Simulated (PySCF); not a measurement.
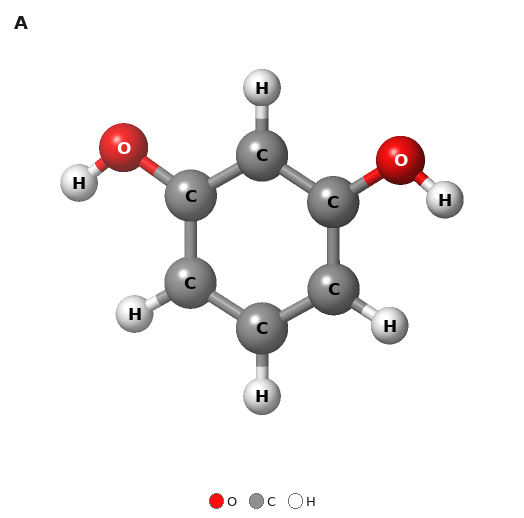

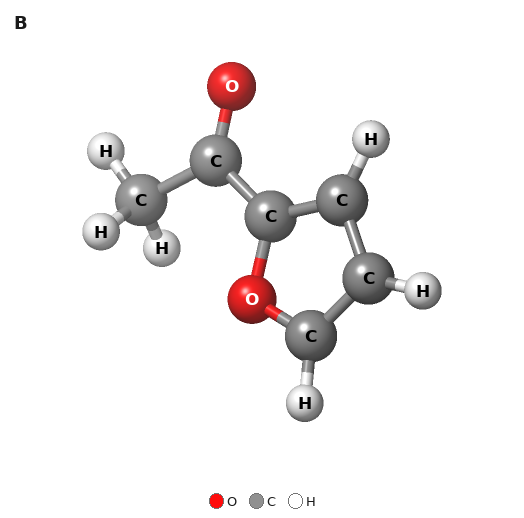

2 stationary structures of one formula. Geometries: PBE0-D3(BJ)/def2-SVP. Electronic energies: PBE0-D3(BJ)/def2-SVP (PySCF 2.14.0), without zero-point energy. No frequency run is at hand to confirm each as a minimum. Each is one conformer, not always the lowest.

> How are they related?

They are constitutional isomers of C6H6O2: A `Oc1cccc(O)c1`, B `CC(=O)c1ccco1`.

> Which structure is the most stable?

A is lowest; B lies 0.635 eV above it.

Time and hardware: of two timed runs behind this (PBE0-D3(BJ)/def2-SVP geometry optimisation; inputs of 14 atoms), the shorter needed 33 s of wall time and the longer 37 s, on one thread (processor not recorded).
